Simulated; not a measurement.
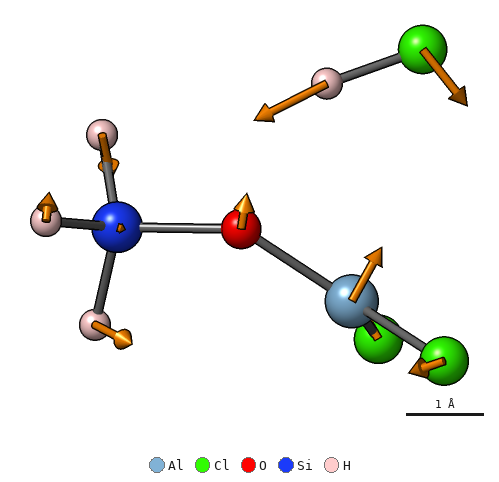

A relaxation of AlSiH4OCl3. The starting structure is drawn; orange arrows show the displacements, at their true length. The two geometries are superimposed by the best rigid fit.

The picture is a ball-and-stick view, seen at a tilt.

The run was meant to prepare an end point of a later path (reaction) calculation, from a guessed geometry; whether the relaxed structure still is that end point isn't judged here.

Computed with RKS PBE-D4/cc-pVDZ.

Input
```yaml
crystal:
  periodic: [false, false, false]
  atoms:
    - { symbol: Al, position_ang: [0.070504, -0.367479, -0.519991] }
    - { symbol: Cl, position_ang: [0.034571, -0.039537, 2.885851] }
    - { symbol: Cl, position_ang: [1.910428, 0.612662, -0.832108] }
    - { symbol: Cl, position_ang: [-1.754746, 0.434716, -1.236606] }
    - { symbol: O, position_ang: [0.058855, -1.978602, 0.19809] }
    - { symbol: Si, position_ang: [-0.757702, -3.436813, -0.150548] }
    - { symbol: H, position_ang: [0.231547, -4.573342, -0.061573] }
    - { symbol: H, position_ang: [-1.87447, -3.630258, 0.847801] }
    - { symbol: H, position_ang: [-1.327126, -3.377645, -1.549209] }
    - { symbol: H, position_ang: [0.154739, -1.228302, 2.270093] }
basis:
  gaussian: { orbitals: cc-pVDZ }
hamiltonian:
  xc: pbe
  dispersion: d4
relax:
  f_tol: 0.03
  max_steps: 50
```

Command:
```bash
dft run input.yaml --threads 4 --pin off --max-ram 5120MiB --backend cpu --events-out ev --progress --plain --runs-dir out
```

Question: What did the optimiser do to the structure, and how much energy did it gain?

Answer: H10 moves most after the best rigid fit: 1.09 Å. Largest moves by element: H 1.09 Å, Cl 0.96 Å, Al 0.82 Å, O 0.49 Å, Si 0.12 Å. Some distances before and after: Cl2–H10 1.344 → 2.845 Å, Al1–Cl2 3.422 → 2.153 Å, O5–H10 2.206 → 0.982 Å, Al1–O5 1.764 → 1.965 Å. New bonds form, among them: Al1–Cl2 (3.42 → 2.15 Å), O5–H10 (2.21 → 0.98 Å). Bonds break, among them: Cl2–H10 (1.34 → 2.85 Å). Bond angles that change, for instance: Cl4–Al1–O5 118.5° → 99.1°, Cl3–Al1–O5 119.4° → 104.2°, Al1–O5–Si6 134.4° → 126.0°. Among other motions, groups turn about O5–Si6 by about 30°. The energy falls by 118.0 kJ/mol in 22 geometry steps. The largest force component goes from 0.71 to 0.0094 eV/Å.

Limits of the set-up: the start holds two separate molecules, 2.2 Å apart at their closest, whose relative position is a soft coordinate.

Run time: the PBE-D4/cc-pVDZ relaxation behind this (10 atoms in its input) needed 31 s of wall time on 4 threads of Intel Xeon at 2.6 GHz (Ice Lake), with a peak memory of 0.25 GiB. The host was shared, and the program was a development build.
